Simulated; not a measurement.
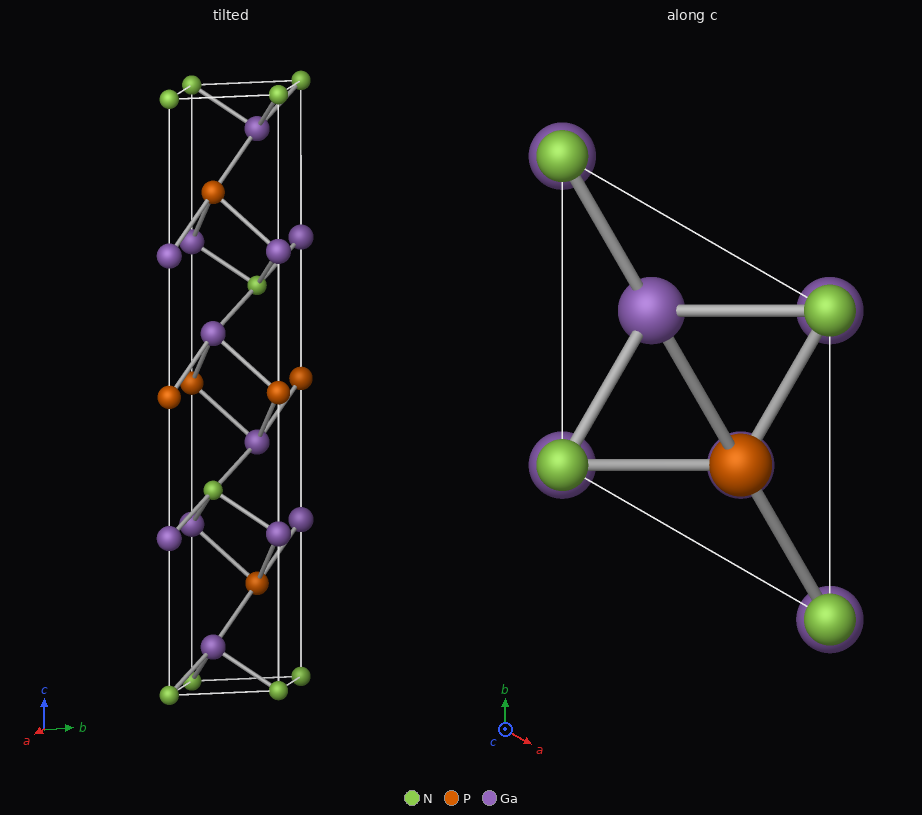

This ball-and-stick model is shown slightly off an axis and along the c axis. Thin lines show the conventional unit cell, with boundary atoms drawn in all their periodic places.

Ga2PN, space group R-3m (No. 166), a = 3.253 Å, b = 3.253 Å, c = 16.940 Å, α = 90.00°, β = 90.00°, γ = 120.00°. The starting point was a structure type filled with these elements by a generator (whether the compound takes this form wasn't checked). Earlier steps of the study may have refined or changed the cell and positions. An electronic-structure calculation with the program was run on it.

This one geometry was computed with an electronic-structure code (DFT, plane waves, PAW) at three levels of theory: PBE with spin-orbit coupling, r2SCAN and PBE. It was relaxed beforehand with r2SCAN.

Question: Which level gives the highest pressure at this volume, and what does that say about its equilibrium volume?

Answer: Highest: PBE with spin-orbit coupling (4.5 GPa) and PBE (4.5 GPa), which points to the largest equilibrium volume. Lowest, with the smallest volume: r2SCAN (0.2 GPa). Levels within 0.5 GPa of each other can't be told apart.

Question: How does the band gap change with the level of theory?

Answer: All levels give a metal.

Question: Collect the results in a table.

Answer:
| level | cutoff (eV) | k-mesh of the run's cell | gap (eV) | pressure (GPa) |
| --- | --- | --- | --- | --- |
| PBE with spin-orbit coupling | 420 | 10×10×10 | metal | 4.5 |
| r2SCAN | 500 | 10×10×10 | metal | 0.2 |
| PBE | 420 | 10×10×10 | metal | 4.5 |

Gaps are taken on the k-mesh, the band path or extra points of each run.

Timing: 3 timed runs behind this (inputs of 4 atoms) needed 2 to 11 s of wall time each, on 2 threads (processor not recorded). Among them: PBE band structure, 2 s; r2SCAN single point, 4.6 s. Launch command: `dft run input.yaml --threads 2 --pin off --max-ram 2211MiB --backend cpu --events-out ev --progress --plain --runs-dir out`. Each time covers all that its run computed. The program was a development build.
